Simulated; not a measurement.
# Geometry relaxation of CH$_{3}$AlO

The run: geometry relaxation of CH$_{3}$AlO. Method and program: wB97X-V/def2-SVP, RKS.

Figures and captions count atoms from 1; the log counts them from 0 in places.

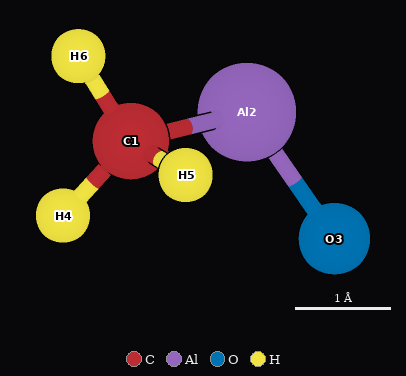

*The structure as given in the input (ball-and-stick view, seen at a tilt; atoms are numbered from 1 in the order of the input). Sticks mark near contacts.*

Bond lengths as drawn: Al–C 1.97 Å, Al–O 1.70 Å and C–H 1.09 Å.

Summary

```csv
quantity,value
outcome,converged
total energy,−357.304228 hartree
basis functions,61
largest force,0.000 eV/Å
SCF solution under orbital rotations,stable
dipole moment,5.36 D
hardware,"1 thread of Arm Neoverse V2, 24 GiB of memory available, shared host"
wall time,45 s
peak memory,0.16 GiB
```

Input
```yaml
crystal:
  periodic: [false, false, false]
  atoms:
    - {symbol: C, position_ang: [0.243800, 1.981800, -1.341400]}
    - {symbol: Al, position_ang: [1.086500, 0.300600, -0.766100]}
    - {symbol: O, position_ang: [0.194200, -0.660700, 0.309100]}
    - {symbol: H, position_ang: [-0.701000, 1.751800, -1.844500]}
    - {symbol: H, position_ang: [0.014800, 2.586100, -0.457700]}
    - {symbol: H, position_ang: [0.869800, 2.566000, -2.016900]}
basis:
  gaussian:
    orbitals: def2-SVP
hamiltonian:
  xc: {name: wB97X-V}
relax: {}
```

Launch command:
```bash
dft run input.yaml --threads 1 --pin off --max-ram 3480MiB --events-out events.jsonl --progress --plain --runs-dir runs
```

Output
```
The last accepted step is kept in runs//last_step.txt (removed where the run ends without a failure and the disk answers)
Functional definition: wB97X-V
  name "wB97X-V"
  parameter omega = 0.3/bohr
  parameter cx = 0.167
  parameter cx1 = 0.603
  parameter cx2 = 1.194
  parameter css0 = 0.556
  parameter css1 = -0.257
  parameter cos0 = 1.219
  parameter cos1 = -1.850
  parameter b = 6.0
  parameter c = 0.01
  exchange = spin_sum(e_x_unif_sr(omega)*poly(b97_u_x, 1 - cx, cx1, cx2)) + cx*exact_x_sr(omega) + exact_x_lr(omega)
  correlation = spin_sum(e_c_pw_same_spin*poly(b97_u_same, css0, css1))
      + integral(e_c_pw_opposite_spin*poly(b97_u_opposite, cos0, cos1)) + vv10(b, c)
632 factors; integrals over basis functions are off by at most 2.8e-4 eV
205 factors; integrals over basis functions are off by at most 7.1e-7 eV
mean field evaluation 1: about -9710.8635 eV, gradient 6.7e1 eV
mean field evaluation 2: about -9643.3973 eV, gradient 1.6e2 eV
mean field evaluation 4: about -9721.4178 eV, gradient 8.4e0 eV
mean field evaluation 8: about -9721.6098 eV, gradient 7.0e-2 eV
mean field evaluation 16: about -9721.6115 eV, gradient 1.0e-4 eV
mean field -9721.61154649 eV, -357.2626347884 hartree, gradient 2.6e-5 eV, S^2 0.000000; 0 other end points of the search recorded, 0 dependent functions left out
the calculation of the forces begins
reference -9721.61154490 eV, -357.2626347300 hartree; 15, 15 occupied and 46, 46 virtual orbitals, 632 factors
relax step   1: F+E_penalty+E_count = -9721.61154649 eV  Δ(F+E_penalty+E_count) = +0.000e0 eV  max|allowed force component| = 3.233e0 eV/Å  Δτ_max = 0.0000 Å  (30 SCF iters, accepted)
these checks for a lower state are left out or cut short: starts, cluster_reference, orbital_swaps, neighbouring_geometries, increment
632 factors; integrals over basis functions are off by at most 2.9e-4 eV
205 factors; integrals over basis functions are off by at most 7.6e-7 eV
mean field -9722.14555010 eV, -357.2822590593 hartree, gradient 1.1e-5 eV, S^2 0.000000; 0 other end points of the search recorded, 0 dependent functions left out
the calculation of the forces begins
reference -9722.14554852 eV, -357.2822590010 hartree; 15, 15 occupied and 46, 46 virtual orbitals, 632 factors
relax step   2: F+E_penalty+E_count = -9722.14555010 eV  Δ(F+E_penalty+E_count) = -5.340e-1 eV  max|allowed force component| = 2.166e0 eV/Å  Δτ_max = 0.1992 Å  (39 SCF iters, accepted)
these checks for a lower state are left out or cut short: starts, cluster_reference, orbital_swaps, neighbouring_geometries, increment
632 factors; integrals over basis functions are off by at most 3.0e-4 eV
205 factors; integrals over basis functions are off by at most 9.0e-7 eV
mean field evaluation 32: about -9722.5106 eV, gradient 3.3e-5 eV
mean field -9722.51055814 eV, -357.2956728574 hartree, gradient 3.3e-5 eV, S^2 0.000000; 0 other end points of the search recorded, 0 dependent functions left out
the calculation of the forces begins
reference -9722.51055654 eV, -357.2956727983 hartree; 15, 15 occupied and 46, 46 virtual orbitals, 632 factors
relax step   3: F+E_penalty+E_count = -9722.51055814 eV  Δ(F+E_penalty+E_count) = -3.650e-1 eV  max|allowed force component| = 1.030e0 eV/Å  Δτ_max = 0.1966 Å  (33 SCF iters, accepted)
these checks for a lower state are left out or cut short: starts, cluster_reference, orbital_swaps, neighbouring_geometries, increment
632 factors; integrals over basis functions are off by at most 3.2e-4 eV
205 factors; integrals over basis functions are off by at most 1.1e-6 eV
mean field -9722.67170333 eV, -357.3015948339 hartree, gradient 1.9e-5 eV, S^2 0.000000; 0 other end points of the search recorded, 0 dependent functions left out
the calculation of the forces begins
reference -9722.67170172 eV, -357.3015947747 hartree; 15, 15 occupied and 46, 46 virtual orbitals, 632 factors
relax step   4: F+E_penalty+E_count = -9722.67170333 eV  Δ(F+E_penalty+E_count) = -1.611e-1 eV  max|allowed force component| = 1.137e0 eV/Å  Δτ_max = 0.1999 Å  (33 SCF iters, accepted)
these checks for a lower state are left out or cut short: starts, cluster_reference, orbital_swaps, neighbouring_geometries, increment
632 factors; integrals over basis functions are off by at most 3.5e-4 eV
205 factors; integrals over basis functions are off by at most 1.2e-6 eV
mean field -9722.70310255 eV, -357.3027487337 hartree, gradient 1.8e-5 eV, S^2 0.000000; 0 other end points of the search recorded, 0 dependent functions left out
the calculation of the forces begins
reference -9722.70310093 eV, -357.3027486745 hartree; 15, 15 occupied and 46, 46 virtual orbitals, 632 factors
relax step   5: F+E_penalty+E_count = -9722.70310255 eV  Δ(F+E_penalty+E_count) = -3.140e-2 eV  max|allowed force component| = 7.072e-1 eV/Å  Δτ_max = 0.1831 Å  (33 SCF iters, accepted)
these checks for a lower state are left out or cut short: starts, cluster_reference, orbital_swaps, neighbouring_geometries, increment
632 factors; integrals over basis functions are off by at most 3.3e-4 eV
205 factors; integrals over basis functions are off by at most 1.1e-6 eV
mean field -9722.74264376 eV, -357.3042018464 hartree, gradient 2.1e-5 eV, S^2 0.000000; 0 other end points of the search recorded, 0 dependent functions left out
the calculation of the forces begins
reference -9722.74264215 eV, -357.3042017873 hartree; 15, 15 occupied and 46, 46 virtual orbitals, 632 factors
relax step   6: F+E_penalty+E_count = -9722.74264376 eV  Δ(F+E_penalty+E_count) = -3.954e-2 eV  max|allowed force component| = 1.889e-1 eV/Å  Δτ_max = 0.0622 Å  (27 SCF iters, accepted)
these checks for a lower state are left out or cut short: starts, cluster_reference, orbital_swaps, neighbouring_geometries, increment
632 factors; integrals over basis functions are off by at most 3.3e-4 eV
205 factors; integrals over basis functions are off by at most 1.1e-6 eV
mean field -9722.74335754 eV, -357.3042280773 hartree, gradient 1.4e-5 eV, S^2 0.000000; 0 other end points of the search recorded, 0 dependent functions left out
the calculation of the forces begins
reference -9722.74335593 eV, -357.3042280183 hartree; 15, 15 occupied and 46, 46 virtual orbitals, 632 factors
relax step   7: F+E_penalty+E_count = -9722.74335754 eV  Δ(F+E_penalty+E_count) = -7.138e-4 eV  max|allowed force component| = 1.728e-2 eV/Å  Δτ_max = 0.0064 Å  (28 SCF iters, accepted)
these checks for a lower state are left out or cut short: starts, cluster_reference, orbital_swaps, neighbouring_geometries, increment
632 factors; integrals over basis functions are off by at most 3.3e-4 eV
205 factors; integrals over basis functions are off by at most 1.1e-6 eV
mean field -9722.74336006 eV, -357.3042281702 hartree, gradient 2.3e-5 eV, S^2 0.000000; 0 other end points of the search recorded, 0 dependent functions left out
the calculation of the forces begins
reference -9722.74335846 eV, -357.3042281112 hartree; 15, 15 occupied and 46, 46 virtual orbitals, 632 factors
relax step   8: F+E_penalty+E_count = -9722.74336006 eV  Δ(F+E_penalty+E_count) = -2.528e-6 eV  max|allowed force component| = 1.179e-2 eV/Å  Δτ_max = 0.0010 Å  (20 SCF iters, accepted)
these checks for a lower state are left out or cut short: starts, cluster_reference, orbital_swaps, neighbouring_geometries, increment
632 factors; integrals over basis functions are off by at most 3.3e-4 eV
205 factors; integrals over basis functions are off by at most 1.1e-6 eV
mean field -9722.74336394 eV, -357.3042283125 hartree, gradient 1.1e-5 eV, S^2 0.000000; 0 other end points of the search recorded, 0 dependent functions left out
the calculation of the forces begins
reference -9722.74336233 eV, -357.3042282535 hartree; 15, 15 occupied and 46, 46 virtual orbitals, 632 factors
relax step   9: F+E_penalty+E_count = -9722.74336394 eV  Δ(F+E_penalty+E_count) = -3.872e-6 eV  max|allowed force component| = 3.594e-4 eV/Å  Δτ_max = 0.0004 Å  (20 SCF iters, accepted)
632 factors; integrals over basis functions are off by at most 3.3e-4 eV
205 factors; integrals over basis functions are off by at most 1.1e-6 eV
mean field evaluation 64: about -9722.7434 eV, gradient 1.1e-5 eV
```

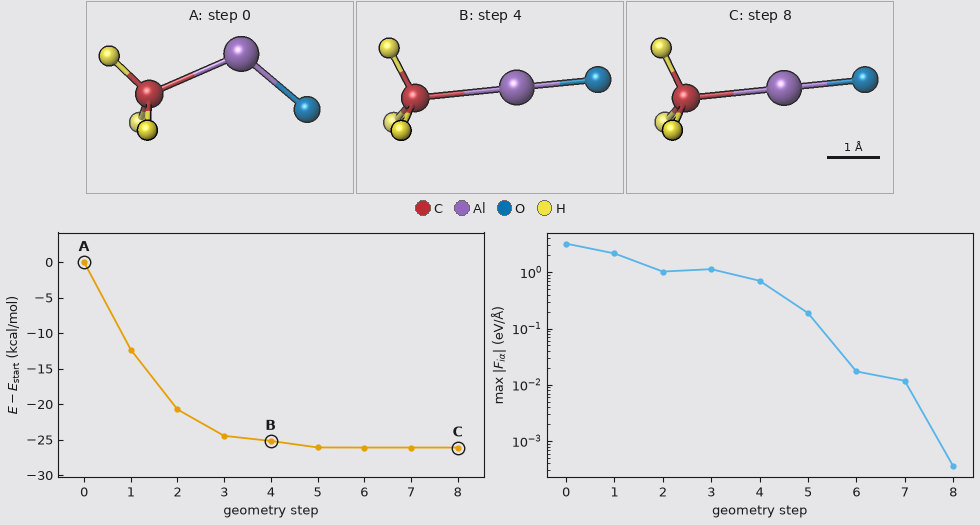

*Frames of the relaxation (ball-and-stick view, seen on its broad side) above the curves, on which the letters mark them (the first geometry is step 0 here and step 1 in the log).*

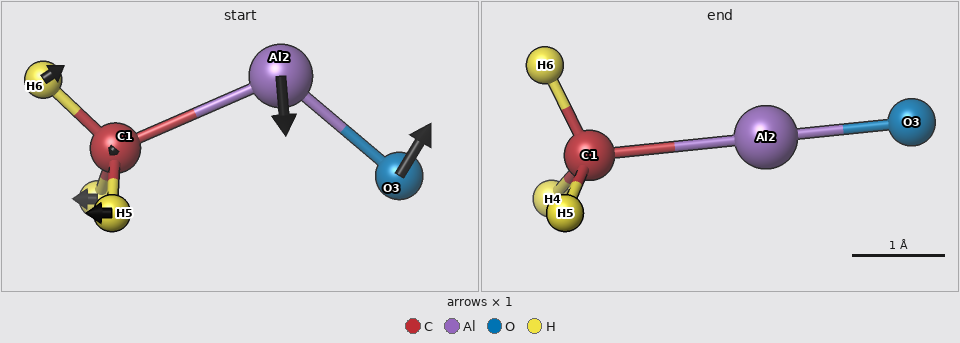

*Before (left) and after (right) the relaxation, at one scale (ball-and-stick view, seen on its broad side). The black arrows give the displacements, at true length.*

O3 moves most after the best rigid fit: 0.68 Å. By element the largest moves are O 0.68 Å, Al 0.67 Å, H 0.30 Å, C 0.10 Å. Among the contacts that change: Al2–O3 1.696 → 1.599 Å, C1–Al2 1.967 → 1.936 Å, C1–H4 1.095 → 1.102 Å. Among the angles that change: C1–Al2–O3 116.4° → 180.0°, Al2–C1–H6 113.2° → 110.8°. Over 8 geometry steps the energy falls by 26.1 kcal/mol. Largest force component: 3.2 eV/Å at the start, 0.00036 eV/Å at the end. (Atoms are counted from 1 in the order of the input.)

```
mean field -9722.74336394 eV, -357.3042283125 hartree, gradient 1.1e-5 eV, S^2 0.000000; 1 other end points of the search recorded, 0 dependent functions left out
the calculation of the forces begins
reference -9722.74336233 eV, -357.3042282535 hartree; 15, 15 occupied and 46, 46 virtual orbitals, 632 factors
Total energy: -9722.74336233 eV, -357.3042282535 hartree
Atom 0 at     0.170549     2.049442    -1.344063 Å, force    -0.000260    -0.000058     0.000178 eV/Å
Atom 1 at     0.479045     0.350747    -0.467127 Å, force    -0.000212     0.000359    -0.000115 eV/Å
Atom 2 at     0.733729    -1.051840     0.257028 Å, force     0.000095    -0.000190     0.000070 eV/Å
Atom 3 at    -0.716023     1.997125    -1.996889 Å, force     0.000022    -0.000160    -0.000082 eV/Å
Atom 4 at     0.003906     2.847701    -0.602482 Å, force     0.000130    -0.000042     0.000119 eV/Å
Atom 5 at     1.036893     2.332424    -1.963968 Å, force     0.000225     0.000091    -0.000170 eV/Å
Dipole moment:    -0.177744     0.978890    -0.505407 e Å
```

Trajectory as extended XYZ (Å, eV, eV/Å), 9 frames, from step=1 to step=9
```
6
Properties=species:S:1:pos:R:3:forces:R:3 step=1 energy=-9721.61155
C     0.2438    1.9818   -1.3414    0.9665   0.1484  -0.6203
Al    1.0865    0.3006   -0.7661   -3.2325  -1.1262   2.4497
O     0.1942   -0.6607    0.3091    2.2593   0.9016  -1.7822
H    -0.7010    1.7518   -1.8445   -0.1177  -0.2952  -0.0972
H     0.0148    2.5861   -0.4577    0.1016  -0.0570   0.3195
H     0.8698    2.5660   -2.0169    0.0229   0.4283  -0.2695
6
Properties=species:S:1:pos:R:3:forces:R:3 step=2 energy=-9722.14555
C     0.2600    2.0325   -1.3815    0.6719  -0.3377  -0.1618
Al    0.9235    0.3202   -0.6891   -2.1655  -1.3123   1.9820
O     0.2900   -0.8279    0.3594    1.5897   1.4561  -1.7569
H    -0.6865    1.7655   -1.8741   -0.0778   0.0330  -0.0469
H     0.0383    2.6088   -0.4713   -0.0335   0.0836   0.0365
H     0.8828    2.6264   -2.0609    0.0152   0.0773  -0.0530
6
Properties=species:S:1:pos:R:3:forces:R:3 step=3 energy=-9722.51056
C     0.2629    2.0527   -1.3958    0.1581  -0.4200   0.1704
Al    0.7476    0.3354   -0.6026   -0.8148  -0.8121   0.9398
O     0.4272   -0.9500    0.3600    0.6323   1.0303  -0.9749
H    -0.6901    1.8182   -1.9028    0.0183   0.1789  -0.0532
H     0.0332    2.6614   -0.5028   -0.0240   0.1366  -0.1358
H     0.9274    2.6079   -2.0734    0.0300  -0.1137   0.0537
6
Properties=species:S:1:pos:R:3:forces:R:3 step=4 energy=-9722.67170
C     0.2080    2.0423   -1.3594    0.0322   0.3459  -0.2180
Al    0.6250    0.3643   -0.5526   -0.3208  -1.1365   0.8661
O     0.5856   -1.0075    0.3082    0.2418   0.6945  -0.5533
H    -0.7186    1.9210   -1.9494    0.1021   0.0523  -0.0102
H     0.0016    2.7704   -0.5533    0.0595  -0.0119  -0.1122
H     1.0065    2.4352   -2.0110   -0.1148   0.0558   0.0276
6
Properties=species:S:1:pos:R:3:forces:R:3 step=5 energy=-9722.70310
C     0.1716    2.0623   -1.3524    0.0432  -0.3300   0.1788
Al    0.4898    0.3047   -0.4446   -0.1191   0.7072  -0.3700
O     0.7372   -1.1001    0.2847   -0.0246   0.1450  -0.0757
H    -0.7226    2.0190   -2.0099    0.2054  -0.0825   0.1860
H    -0.0008    2.8719   -0.6118    0.0531  -0.2622  -0.1089
H     1.0330    2.3678   -1.9835   -0.1579  -0.1776   0.1898
6
Properties=species:S:1:pos:R:3:forces:R:3 step=6 energy=-9722.74264
C     0.1701    2.0483   -1.3431   -0.0056   0.0646  -0.0364
Al    0.4810    0.3525   -0.4692   -0.0367   0.1361  -0.0641
O     0.7321   -1.0460    0.2543    0.0384  -0.1889   0.0954
H    -0.7174    1.9945   -1.9968    0.0379   0.0116   0.0261
H     0.0039    2.8467   -0.5997    0.0048  -0.0278  -0.0384
H     1.0385    2.3296   -1.9631   -0.0388   0.0044   0.0174
6
Properties=species:S:1:pos:R:3:forces:R:3 step=7 energy=-9722.74336
C     0.1708    2.0490   -1.3439   -0.0063   0.0173  -0.0073
Al    0.4789    0.3510   -0.4672    0.0028  -0.0084   0.0036
O     0.7336   -1.0516    0.2570   -0.0001  -0.0008   0.0006
H    -0.7160    1.9970   -1.9967    0.0038  -0.0012   0.0025
H     0.0039    2.8475   -0.6024    0.0014  -0.0040  -0.0021
H     1.0368    2.3328   -1.9642   -0.0015  -0.0029   0.0026
6
Properties=species:S:1:pos:R:3:forces:R:3 step=8 energy=-9722.74336
C     0.1704    2.0498   -1.3442    0.0045  -0.0118   0.0048
Al    0.4791    0.3509   -0.4673   -0.0011   0.0038  -0.0017
O     0.7336   -1.0516    0.2570    0.0005  -0.0018   0.0008
H    -0.7161    1.9968   -1.9969   -0.0023   0.0030  -0.0021
H     0.0040    2.8475   -0.6022   -0.0014   0.0041  -0.0003
H     1.0370    2.3322   -1.9639   -0.0003   0.0027  -0.0015
6
Properties=species:S:1:pos:R:3:forces:R:3 step=9 energy=-9722.74336
C     0.1705    2.0494   -1.3441   -0.0003  -0.0001   0.0002
Al    0.4790    0.3507   -0.4671   -0.0002   0.0004  -0.0001
O     0.7337   -1.0518    0.2570    0.0001  -0.0002   0.0001
H    -0.7160    1.9971   -1.9969    0.0000  -0.0002  -0.0001
H     0.0039    2.8477   -0.6025    0.0001   0.0000   0.0001
H     1.0369    2.3324   -1.9640    0.0002   0.0001  -0.0002
```
